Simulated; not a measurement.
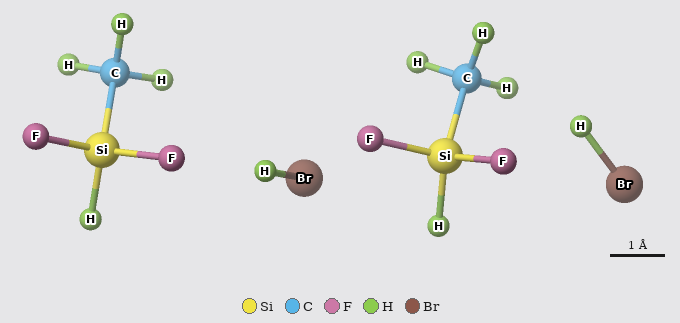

Two geometries of CH5BrF2Si, drawn at one scale. One is the start of a relaxation, the other its converged end. A ball-and-stick model, seen at a tilt.

The calculation used RKS r2SCAN/def2-SVP. Settings: no spin polarisation; force threshold 0.03 eV/Å; at most 50 steps.

**Which geometry has the lower energy?**

The left one is the relaxed one. The run was meant to prepare an end point of a later path (reaction) calculation, from a guessed geometry; whether the relaxed structure still is that end point isn't judged here. Over 10 accepted moves (11 points after the start) the energy falls by 6.34 kcal/mol. The largest force component goes from 0.83 to 0.013 eV/Å. The line search rejected the trial step at point 10 of the run, counted from 0. The largest move after the best rigid fit is that of an H atom, 1.10 Å. Largest moves by element: H 1.10 Å, Br 0.41 Å, F 0.32 Å, C 0.26 Å, Si 0.14 Å. Some distances before and after: Br–H 1.475 → 1.429 Å, C–Si 1.864 → 1.841 Å, F–Si 1.621 → 1.635 Å, C–H 1.107 → 1.101 Å. Among the angles between lasting bonds that change: Si–C–H 115.7° → 110.6°, Si–C–H 107.9° → 111.1°, C–Si–F 107.3° → 110.3°. The run took 50 s on 4 threads of Arm Neoverse N1, with other jobs on the host, peak memory 0.21 GiB.
